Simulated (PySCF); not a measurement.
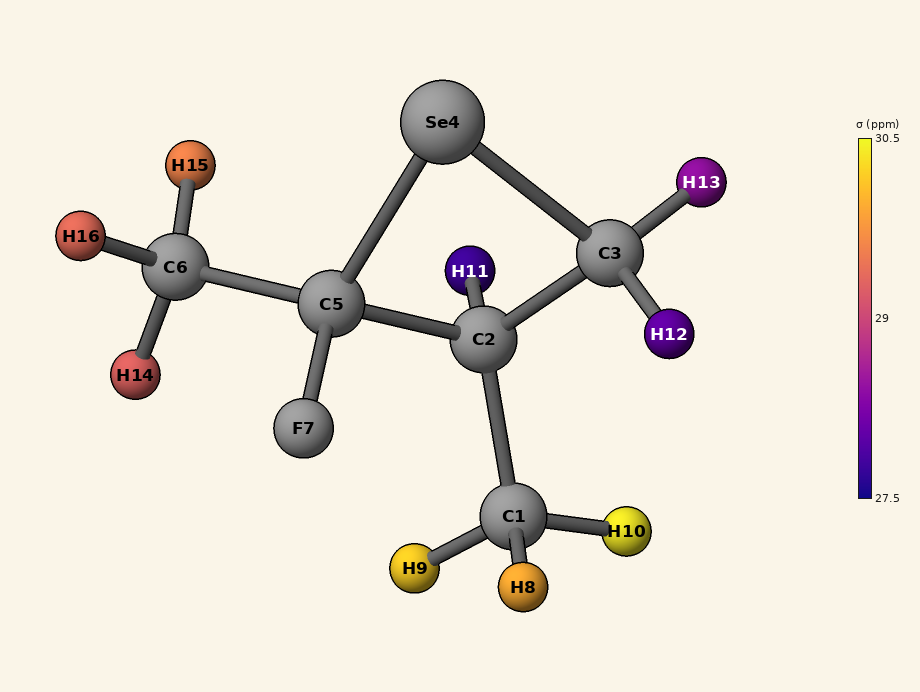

Atoms are coloured by their isotropic NMR shieldings (H only, the others grey). The computed structure is the end point of a PBE0-D3(BJ)/def2-SVP optimisation. No frequency run is at hand to confirm it as a minimum. Level of theory: GIAO PBE0/pcSseg-1 NMR shielding, non-relativistic, IEF-PCM dimethylsulfoxide (PySCF 2.14.0).

List the isotropic NMR shieldings of the H atoms.

```json
{"atom": "H8", "σ (ppm)": "29.94"}
{"atom": "H9", "σ (ppm)": "30.21"}
{"atom": "H10", "σ (ppm)": "30.40"}
{"atom": "H11", "σ (ppm)": "27.80"}
{"atom": "H12", "σ (ppm)": "28.06"}
{"atom": "H13", "σ (ppm)": "28.43"}
{"atom": "H14", "σ (ppm)": "29.29"}
{"atom": "H15", "σ (ppm)": "29.60"}
{"atom": "H16", "σ (ppm)": "29.39"}
```

The PBE0/pcSseg-1 NMR shielding run behind this (16 atoms in its input) took 85 s of wall time on one thread (processor not recorded).
